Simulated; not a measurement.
# MoS2/WS2: band offsets and transmission through a thin layer, part 5 of 5

Is the second crystal in MoS2/WS2 a barrier for electrons, for holes, or both? The lead is MoS2 2H layers and the layer set into it WS2 2H layers, on a common net of side 3.17 Å (+0.0 % and +0.0 % against typed lattice constants near PBE's). Layer spacings come from each crystal relaxed along the normal on that net, and the joins take the mean spacing. The first steps treat the bulk crystals alone.

PBE+D3(BJ) DFT, plane waves, PAW files (the session's first sound run).

So far. Step 10 (Transmission through the layer, stack MoS2 24 / WS2 30 …): At the listed wavevectors the lead's channels close after -0.48 eV and open again at +0.37 eV (grid energies). At +0.57 eV, 0.2 eV over the upper of these grid energies, the mean transmission is 0.0097, and at -0.68 eV it is 0.44. In the worse lead the potential repeats within 0.1 meV, which the program lets pass. Step 12 (Band offsets): The valence offset is +0.13 eV.

## 13. The alignment as a diagram

This step: Band alignment, PBE DFT, plane waves, PAW files.

No new run: the edges on one scale.

Band alignment, in eV, zero at the valence edge of the left side:

```
            conduction bottom  valence top
MoS2 (PBE)               0.76         0.00
 WS2 (PBE)               1.01         0.13
```

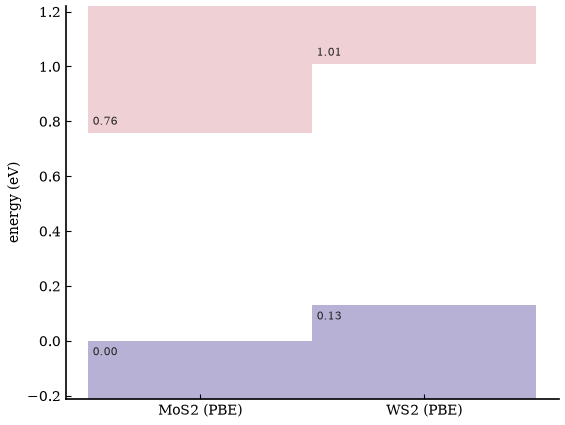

Band alignment. Shaded: valence and conduction bands.

## 14. Relaxation

This step: PBE+D3(BJ) DFT, plane waves, PAW files.

The stack is relaxed at a fixed cell, since the spacings at the joins were only estimated. The total length stays as laid. The atoms in the middle of the lead are held.

Input file input.yaml:

```yaml
crystal:
  lattice:
    - [3.17, 0.0, 0.0]
    - [-1.585, 2.74530053, 0.0]
    - [0.0, 0.0, 108.8828587562]
  atoms:
    - { symbol: S, position: [0.3333333333, 0.6666666667, 0.0] }
    - { symbol: Mo, position: [0.0, 0.0, 0.0143168047] }
    - { symbol: S, position: [0.3333333333, 0.6666666667, 0.0286336095] }
    - { symbol: S, position: [0.0, 0.0, 0.0554046623] }
    - { symbol: Mo, position: [0.3333333333, 0.6666666667, 0.0697214671] }
    - { symbol: S, position: [0.0, 0.0, 0.0840382718] }
    - { symbol: S, position: [0.3333333333, 0.6666666667, 0.1108093246] }
    - { symbol: Mo, position: [0.0, 0.0, 0.1251261294] }
    - { symbol: S, position: [0.3333333333, 0.6666666667, 0.1394429341] }
    - { symbol: S, position: [0.0, 0.0, 0.1662139869] }
    - { symbol: Mo, position: [0.3333333333, 0.6666666667, 0.1805307917] }
    - { symbol: S, position: [0.0, 0.0, 0.1948475964] }
    - { symbol: S, position: [0.3333333333, 0.6666666667, 0.2216186493] }
    - { symbol: Mo, position: [0.0, 0.0, 0.235935454] }
    - { symbol: S, position: [0.3333333333, 0.6666666667, 0.2502522588] }
    - { symbol: S, position: [0.0, 0.0, 0.2770233116] }
    - { symbol: Mo, position: [0.3333333333, 0.6666666667, 0.2913401163] }
    - { symbol: S, position: [0.0, 0.0, 0.3056569211] }
    - { symbol: S, position: [0.3333333333, 0.6666666667, 0.3324279739] }
    - { symbol: Mo, position: [0.0, 0.0, 0.3467447786] }
    - { symbol: S, position: [0.3333333333, 0.6666666667, 0.3610615834] }
    - { symbol: S, position: [0.0, 0.0, 0.3878326362] }
    - { symbol: Mo, position: [0.3333333333, 0.6666666667, 0.402149441] }
    - { symbol: S, position: [0.0, 0.0, 0.4164662457] }
    - { symbol: S, position: [0.3333333333, 0.6666666667, 0.4432798335] }
    - { symbol: W, position: [0.0, 0.0, 0.4576899072] }
    - { symbol: S, position: [0.3333333333, 0.6666666667, 0.4720999809] }
    - { symbol: S, position: [0.0, 0.0, 0.4989561036] }
    - { symbol: W, position: [0.3333333333, 0.6666666667, 0.5133661773] }
    - { symbol: S, position: [0.0, 0.0, 0.5277762511] }
    - { symbol: S, position: [0.3333333333, 0.6666666667, 0.5546323738] }
    - { symbol: W, position: [0.0, 0.0, 0.5690424475] }
    - { symbol: S, position: [0.3333333333, 0.6666666667, 0.5834525212] }
    - { symbol: S, position: [0.0, 0.0, 0.6103086439] }
    - { symbol: W, position: [0.3333333333, 0.6666666667, 0.6247187176] }
    - { symbol: S, position: [0.0, 0.0, 0.6391287913] }
    - { symbol: S, position: [0.3333333333, 0.6666666667, 0.6659849141] }
    - { symbol: W, position: [0.0, 0.0, 0.6803949878] }
    - { symbol: S, position: [0.3333333333, 0.6666666667, 0.6948050615] }
    - { symbol: S, position: [0.0, 0.0, 0.7216611842] }
    - { symbol: W, position: [0.3333333333, 0.6666666667, 0.7360712579] }
    - { symbol: S, position: [0.0, 0.0, 0.7504813316] }
    - { symbol: S, position: [0.3333333333, 0.6666666667, 0.7773374544] }
    - { symbol: W, position: [0.0, 0.0, 0.7917475281] }
    - { symbol: S, position: [0.3333333333, 0.6666666667, 0.8061576018] }
    - { symbol: S, position: [0.0, 0.0, 0.8330137245] }
    - { symbol: W, position: [0.3333333333, 0.6666666667, 0.8474237982] }
    - { symbol: S, position: [0.0, 0.0, 0.8618338719] }
    - { symbol: S, position: [0.3333333333, 0.6666666667, 0.8886899946] }
    - { symbol: W, position: [0.0, 0.0, 0.9031000684] }
    - { symbol: S, position: [0.3333333333, 0.6666666667, 0.9175101421] }
    - { symbol: S, position: [0.0, 0.0, 0.9443662648] }
    - { symbol: W, position: [0.3333333333, 0.6666666667, 0.9587763385] }
    - { symbol: S, position: [0.0, 0.0, 0.9731864122] }
kpoints:
  mp_grid: { grid: [12, 12, 1] }
scf:
  occupations: { method: fixed }
  max_iter: 120
hamiltonian:
  xc: pbe
  dispersion: d3bj
output:
  eigenvalues: false
  forces: true
relax:
  f_tol: 0.03
  max_steps: 40
  constraints: [{ sites: [6, 7, 8, 9, 10, 11, 12, 13, 14, 15, 16, 17] }]
```

The run is started by

```console
$ dft run input.yaml --threads 8 --pin off --max-ram 20480MiB --backend cpu --events-out ev --progress --plain --runs-dir out
```

Numbers of over 12 decimals in the logs are rounded to 6 here.

The program printed:

```text
settings of this run that can trade accuracy for cost: output.eigenvalues: false. Do not mix this run's numbers with those of runs without the same settings; the input reference describes each key
[...]
Crystal: 54 atoms, lattice volume = 947.564 Å³
Basis set: ecut = 420 eV, 18459 PW (Γ), exchange–correlation on 48×48×1458 points (8 copies of the dense FFT grid, shifted against one another)
Bands: 288, of which v1, the nominal top of the filled ones, is band 234 counted from 1 (233 counted from 0)
Symmetry: 12 space group operations
[...]
k-points: 19 of 144
[...]
SCF iter   1: F=—  HF=-176038.843869 eV  |F-HF|=—  |Δ(HF+E_count)|=         —  Δρ=5.31e-3  dr2=1.19e-1  ethr=1.77e-3  ⟨swp⟩=5.0  Hψ=18315  notcnv=0  defer=753
[...]
SCF iter   7: F=-176038.936425 eV  HF=-176038.936430 eV  |F-HF|=5.00e-6  |Δ(HF+E_count)|=   4.77e-6  Δρ=1.81e-5  dr2=7.75e-6  ethr=4.81e-9  ⟨swp⟩=4.2  Hψ=15990  notcnv=0
SCF 1 converged in 7 iterations: F = -176038.936425 eV  dr2 = 7.75e-6
[...]
relax step   1: F+E_penalty+E_count = -176038.93642545 eV  Δ(F+E_penalty+E_count) = +0.000e0 eV  max|allowed force component| = 4.667e-3 eV/Å  Δτ_max = 0.0000 Å  (7 SCF iters, dr2 threshold 2.25e-5 eV, accepted)
[...]
SCF iter   5: F=-176038.936430 eV  HF=-176038.936430 eV  |F-HF|=4.74e-8  |Δ(HF+E_count)|=   2.72e-8  Δρ=1.22e-6  dr2=5.51e-8  ethr=2.14e-11  ⟨swp⟩=4.1  Hψ=16189  notcnv=0
SCF 2 converged in 5 iterations: F = -176038.936430 eV  dr2 = 5.51e-8
[...]
relax step   2: F+E_penalty+E_count = -176038.93643001 eV  Δ(F+E_penalty+E_count) = -4.558e-6 eV  max|allowed force component| = 4.264e-3 eV/Å  Δτ_max = 0.0000 Å  (5 SCF iters, accepted)
SCF converged after 5 iterations
Free energy (F): -176038.936430 eV
[...]
Internal energy: -176038.936430 eV  (E = F + TS)
E sigma→0 (E₀):  -176038.936430 eV
Fermi energy:    11.737962 eV
[...]
--- Forces (eV/Å), atoms counted from 1 ---
  atom   1  S      0.00000000     0.00000000     0.00272438
  atom   2  Mo     0.00000000     0.00000000    -0.00310603
  atom   3  S      0.00000000     0.00000000     0.00048211
  atom   4  S      0.00000000    -0.00000000    -0.00093574
  atom   5  Mo    -0.00000000    -0.00000000    -0.00014000
  atom   6  S      0.00000000    -0.00000000     0.00085577
  atom   7  S      0.00000000     0.00000000    -0.00087364
  atom   8  Mo    -0.00000000     0.00000000    -0.00003600
  atom   9  S      0.00000000     0.00000000     0.00086914
  atom  10  S     -0.00000000    -0.00000000    -0.00087139
  atom  11  Mo    -0.00000000    -0.00000000    -0.00001016
  atom  12  S      0.00000000    -0.00000000     0.00087131
  atom  13  S      0.00000000     0.00000000    -0.00087131
  atom  14  Mo     0.00000000     0.00000000     0.00001016
  atom  15  S     -0.00000000     0.00000000     0.00087139
  atom  16  S      0.00000000    -0.00000000    -0.00086914
  atom  17  Mo    -0.00000000    -0.00000000     0.00003600
  atom  18  S      0.00000000    -0.00000000     0.00087364
  atom  19  S      0.00000000     0.00000000    -0.00085577
  atom  20  Mo    -0.00000000     0.00000000     0.00014000
  atom  21  S     -0.00000000     0.00000000     0.00093574
  atom  22  S      0.00000000    -0.00000000    -0.00048211
  atom  23  Mo    -0.00000000    -0.00000000     0.00310603
  atom  24  S      0.00000000    -0.00000000    -0.00272438
  atom  25  S      0.00000000     0.00000000    -0.00426409
  atom  26  W      0.00000000    -0.00000000     0.00257811
  atom  27  S      0.00000000     0.00000000     0.00183479
  atom  28  S     -0.00000000    -0.00000000    -0.00104526
  atom  29  W      0.00000000     0.00000000     0.00011287
  atom  30  S     -0.00000000    -0.00000000     0.00113292
  atom  31  S      0.00000000     0.00000000    -0.00110959
  atom  32  W      0.00000000    -0.00000000     0.00001627
  atom  33  S      0.00000000     0.00000000     0.00112036
  atom  34  S     -0.00000000    -0.00000000    -0.00111401
  atom  35  W      0.00000000     0.00000000     0.00000418
  atom  36  S      0.00000000    -0.00000000     0.00111973
  atom  37  S      0.00000000     0.00000000    -0.00111584
  atom  38  W     -0.00000000    -0.00000000     0.00000120
  atom  39  S     -0.00000000     0.00000000     0.00111803
  atom  40  S      0.00000000    -0.00000000    -0.00111803
  atom  41  W     -0.00000000     0.00000000    -0.00000120
  atom  42  S      0.00000000    -0.00000000     0.00111584
  atom  43  S     -0.00000000     0.00000000    -0.00111973
  atom  44  W      0.00000000    -0.00000000    -0.00000418
  atom  45  S      0.00000000     0.00000000     0.00111401
  atom  46  S      0.00000000    -0.00000000    -0.00112036
  atom  47  W      0.00000000     0.00000000    -0.00001627
  atom  48  S      0.00000000    -0.00000000     0.00110959
  atom  49  S      0.00000000     0.00000000    -0.00113292
  atom  50  W      0.00000000    -0.00000000    -0.00011287
  atom  51  S     -0.00000000     0.00000000     0.00104526
  atom  52  S      0.00000000    -0.00000000    -0.00183479
  atom  53  W      0.00000000     0.00000000    -0.00257811
  atom  54  S      0.00000000    -0.00000000     0.00426409
  max |Σ_I F_I| component: 2.66e-17 eV/Å
--- Relaxed structure (2 steps of the walk, 2 accepted, 0 SCFs on fresh bases) ---
  F+E_penalty+E_count = -176038.93643001 eV   max|allowed force component| = 4.264e-3 eV/Å
  atoms:
    - { symbol: S, position: [0.333333, 0.666667, 0.0] }
    - { symbol: Mo, position: [9.25185853962003e-18, -5.08852219630634e-17, 0.0143168047] }
    - { symbol: S, position: [0.333333, 0.666667, 0.0286336095] }
    - { symbol: S, position: [9.25185853962003e-18, -5.08852219630634e-17, 0.0554046623] }
    - { symbol: Mo, position: [0.333333, 0.666667, 0.0697214671] }
    - { symbol: S, position: [9.25185853962003e-18, -5.08852219630634e-17, 0.0840382718] }
    - { symbol: S, position: [0.333333, 0.666667, 0.1108093246] }
[...]
- { symbol: S, position: [0.333333, 0.666667, 0.1394429341] }
    - { symbol: S, position: [9.25185853962003e-18, -5.08852219630634e-17, 0.1662139869] }
    - { symbol: Mo, position: [0.333333, 0.666667, 0.1805307917] }
    - { symbol: S, position: [9.25185853962003e-18, -5.08852219630634e-17, 0.1948475964] }
    - { symbol: S, position: [0.333333, 0.666667, 0.2216186493] }
    - { symbol: Mo, position: [9.25185853962003e-18, -5.08852219630634e-17, 0.235935454] }
    - { symbol: S, position: [0.333333, 0.666667, 0.2502522588] }
    - { symbol: S, position: [9.25185853962003e-18, -5.08852219630634e-17, 0.2770233116] }
    - { symbol: Mo, position: [0.333333, 0.666667, 0.2913401163] }
    - { symbol: S, position: [9.25185853962003e-18, -5.08852219630634e-17, 0.3056569211] }
    - { symbol: S, position: [0.333333, 0.666667, 0.332428] }
[...]
- { symbol: S, position: [0.333333, 0.666667, 0.3610615834] }
    - { symbol: S, position: [9.25185853962003e-18, -5.08852219630634e-17, 0.3878326362] }
    - { symbol: Mo, position: [0.333333, 0.666667, 0.402149441] }
    - { symbol: S, position: [9.25185853962003e-18, -5.08852219630634e-17, 0.416466] }
    - { symbol: S, position: [0.333333, 0.666667, 0.4432798335] }
    - { symbol: W, position: [9.25185853962003e-18, -5.08852219630634e-17, 0.4576899072] }
    - { symbol: S, position: [0.333333, 0.666667, 0.4720999809] }
    - { symbol: S, position: [9.25185853962003e-18, -5.08852219630634e-17, 0.4989561036] }
    - { symbol: W, position: [0.333333, 0.666667, 0.5133661773] }
    - { symbol: S, position: [9.25185853962003e-18, -5.08852219630634e-17, 0.5277762511] }
    - { symbol: S, position: [0.333333, 0.666667, 0.5546323738] }
    - { symbol: W, position: [9.25185853962003e-18, -5.08852219630634e-17, 0.5690424475] }
    - { symbol: S, position: [0.333333, 0.666667, 0.5834525212] }
    - { symbol: S, position: [9.25185853962003e-18, -5.08852219630634e-17, 0.6103086439] }
    - { symbol: W, position: [0.333333, 0.666667, 0.6247187176] }
    - { symbol: S, position: [9.25185853962003e-18, -5.08852219630634e-17, 0.6391287913] }
    - { symbol: S, position: [0.333333, 0.666667, 0.665985] }
    - { symbol: W, position: [9.25185853962003e-18, -5.08852219630634e-17, 0.680395] }
    - { symbol: S, position: [0.333333, 0.666667, 0.6948050615] }
    - { symbol: S, position: [9.25185853962003e-18, -5.08852219630634e-17, 0.7216611842] }
    - { symbol: W, position: [0.333333, 0.666667, 0.7360712579] }
    - { symbol: S, position: [9.25185853962003e-18, -5.08852219630634e-17, 0.7504813316] }
    - { symbol: S, position: [0.333333, 0.666667, 0.777337] }
    - { symbol: W, position: [9.25185853962003e-18, -5.08852219630634e-17, 0.7917475281] }
    - { symbol: S, position: [0.333333, 0.666667, 0.8061576018] }
    - { symbol: S, position: [9.25185853962003e-18, -5.08852219630634e-17, 0.8330137245] }
    - { symbol: W, position: [0.333333, 0.666667, 0.8474237982] }
    - { symbol: S, position: [9.25185853962003e-18, -5.08852219630634e-17, 0.8618338719] }
    - { symbol: S, position: [0.333333, 0.666667, 0.888690] }
    - { symbol: W, position: [9.25185853962003e-18, -5.08852219630634e-17, 0.9031000684] }
    - { symbol: S, position: [0.333333, 0.666667, 0.9175101421] }
    - { symbol: S, position: [9.25185853962003e-18, -5.08852219630634e-17, 0.9443662648] }
    - { symbol: W, position: [0.333333, 0.666667, 0.9587763385] }
    - { symbol: S, position: [9.25185853962003e-18, -5.08852219630634e-17, 0.9731864122] }
[...]
```

Wall time 78 s (8 threads of Intel Xeon at 2.70GHz, shared host); peak memory 11 GiB.

Hardly anything moved in the relaxation; the energy changed by under 0.2 meV an atom.

This step gave:

```
free energy  : -176038.9364 eV
Fermi energy : 11.74 eV
```

The largest force component on a free atom ends at 0.0043 eV/Å.

## 15. T(E) with relaxed joins, stack MoS2 24 / WS2 30, barrier thickness 60.62 Å

This step: PBE DFT, plane waves, PAW files; ballistic transmission by layer matching, the first crystal as both leads.

T(E) again on the relaxed positions.

Changes to input.yaml since step 14:

```diff
@@ -63,3 +63,3 @@
 scf:
-  occupations: { method: fixed }
+  occupations: { method: fermi_dirac, width: 0.02585 }
   max_iter: 120
@@ -67,9 +67,15 @@
   xc: pbe
-  dispersion: d3bj
 output:
-  eigenvalues: false
-  forces: true
-relax:
-  f_tol: 0.03
-  max_steps: 40
-  constraints: [{ sites: [6, 7, 8, 9, 10, 11, 12, 13, 14, 15, 16, 17] }]
+  eigenvalues: true
+  transmission:
+    leads: [[9, 15]]
+    kpoints: [[0.0, 0.0], [0.1771, 0.1771]]
+    e_range: [-1.88, 2.42]
+    de: 0.05
+  write_potential: true
+  write_density: true
+  volumetric_format: npy
+checkpoint:
+  write: relaxed.run
+  compress: false
+  write_wavefunctions: false
```

The program printed:

```text
[...]
Crystal: 54 atoms, lattice volume = 947.564 Å³
Basis set: ecut = 420 eV, 18459 PW (Γ)
Bands: 288, of which v1, the nominal top of the filled ones, is band 234 counted from 1 (233 counted from 0)
Symmetry: 12 space group operations
[...]
k-points: 19 of 144
[...]
SCF iter   1: F=—  HF=-176015.520691 eV  |F-HF|=—  |Δ(HF+E_count)|=         —  Δρ=5.31e-3  dr2=1.19e-1  ethr=1.77e-3  ⟨swp⟩=6.0  Hψ=22520  notcnv=0  defer=28
[...]
SCF iter  10: F=-176015.613361 eV  HF=-176015.613361 eV  |F-HF|=5.70e-8  |Δ(HF+E_count)|=   3.20e-9  Δρ=1.80e-6  dr2=7.54e-8  ethr=2.14e-11  ⟨swp⟩=8.3  Hψ=17292  notcnv=0
SCF 1 converged in 10 iterations: F = -176015.613361 eV  dr2 = 7.54e-8
[...]
transmission: 33 of 314 steps passed
transmission: 65 of 314 steps passed
[...]
transmission: 314 of 314 steps passed
SCF converged after 10 iterations
Free energy (F): -176015.613361 eV
[...]
Internal energy: -176015.613361 eV  (E = F + TS)
E sigma→0 (E₀):  -176015.613361 eV
Entropy (-TS):   -0.000000 eV (-0.000 meV/atom)
Fermi energy:    12.051779 eV
[...]
--- Band table (eV; the first three rows and the last of 19) ---
  k-point 0: bands = [... 230 lower, 11.6289, 11.6784, 11.7156, 11.7382, 13.5989, 13.5989, 13.5990, 13.5990, ... 50 higher]
  k-point 1: bands = [... 230 lower, 11.4083, 11.4443, 11.4698, 11.4849, 13.4923, 13.4952, 13.4996, 13.5056, ... 50 higher]
  k-point 2: bands = [... 230 lower, 10.8164, 10.8247, 10.8290, 10.8309, 13.0432, 13.0784, 13.1296, 13.1877, ... 50 higher]
  k-point 18: bands = [... 230 lower, 11.0520, 11.0820, 11.1064, 11.1224, 12.5386, 12.5386, 12.5389, 12.5389, ... 50 higher]
--- Transmission ---
  basis      : 85 plane waves across, 157 finite elements along
  points     : 2, as listed
[...]
channels       : 0.000000e0 a spin
[...]
slowest decay  : 0.1880 /Å at (0.1771, 0.1771)
  junction   : crystal 0 to crystal 0, 28.71 to 125.52 Å
    transmission   : 0.000000e0 a spin
[...]
```

It took 67 s on 8 threads; peak memory 11 GiB; 8.6 min of CPU time.

This step gave:

```
free energy  : -176015.6134 eV
Fermi energy : 12.05 eV
```

One spin. The transmission, mean over the listed wavevectors by energy, zero at the Fermi level:

```
energy (eV)  transmission, mean over the listed wavevectors
    -1.7300                                           0.143
    -1.4800                                           0.125
    -1.2300                                           0.404
    -1.1300                                           0.500
    -0.9800                                           0.460
    -0.9300                                           0.498
    -0.7300                                           0.493
    -0.4800                                           0.443
    -0.2300                                               0
     0.0200                                               0
     0.2700                                               0
     0.5200                                          7.6e-5
     0.7700                                           0.446
     0.8700                                           0.491
     0.9700                                           0.494
     1.0200                                           0.428
     1.2700                                         0.00121
     1.5200                                               0
     1.7700                                         0.00278
     2.0200                                               0
     2.2700                                               0
```

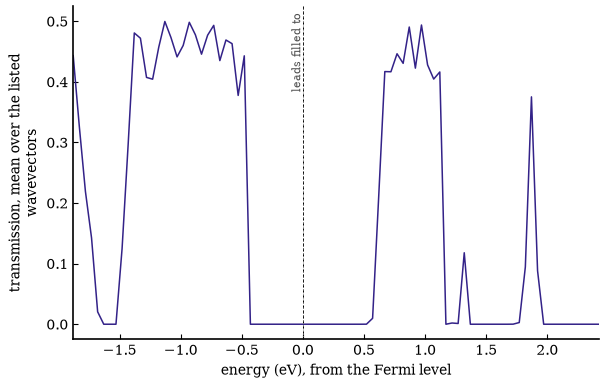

Transmission, mean over the listed wavevectors against energy.

At the listed wavevectors the lead's channels close after -0.48 eV and open again at +0.37 eV (grid energies). At +0.57 eV, 0.2 eV over the upper of these grid energies, the mean transmission is 0.0097, and at -0.68 eV it is 0.44. In the worse lead the potential repeats within 0.1 meV, which the program lets pass.

## 16. Band offsets on the relaxed joins

This step: Band offsets by the line-up of averaged potentials, PBE DFT, plane waves, PAW files.

The spacings at the joins set the interface dipole, so the alignment is repeated on the relaxed stack.

Input file align.yaml:

```yaml
offset:
  left:
    bulk: { run: MoS2.run }
    window: [13.072, 29.161]
    period: 12.0652
  right: { bulk: { run: WS2.run }, window: [65.44, 85.646], period: 12.1244 }
  interface: { run: relaxed.run, axis: 3 }
```

The run is started by

```console
$ dft align-bands align.yaml -- --threads 8 --pin off
```

The program printed:

```text
valence offset +0.130 eV, conduction offset +0.251 eV (right less left)
[...]
line-up +0.0292 eV
```

Wall time 0.68 s (8 threads).

The valence offset is +0.13 eV. Inside the windows the averaged potential varies by 1.0e-4 eV at most, within the program's limit of 0.03 eV. By hand: the valence edge lies +6.387 eV from the mean potential in the first crystal and +6.488 eV in the second, and the means differ by +0.029 eV across the join, so the offset is (+6.488) − (+6.387) + (+0.029) = +0.130 eV.

## 17. Results

```json
{
 "valence-band offset (barrier less lead)": "0.130 eV",
 "conduction-band offset (barrier less lead)": "0.251 eV",
 "valence-band offset, relaxed joins": "0.130 eV",
 "conduction-band offset, relaxed joins": "0.251 eV"
}
```

On joins as laid the valence offset is +0.13 eV and the conduction offset +0.25 eV. The gaps are staggered (type II): the layer blocks electrons and collects holes. The offsets join the lowest edges, whatever their valley, so carriers of one wavevector can meet a higher barrier. On relaxed joins the offsets are +0.13 and +0.25 eV, of the same type. A semilocal functional narrows gaps, and that error enters the offsets. The transmission is the mean over the listed wavevectors alone, without spin-orbit coupling.

[Logs are printed without paths, hosts, clocks, repeated set-up lines and the standing remarks that a program may print on its own settings, such as how far it seeks lower states.]

[Hosts, paths, dates, database ids (printed as entryN), source tags and the programs' standing remarks are cut or masked in the printed files.]
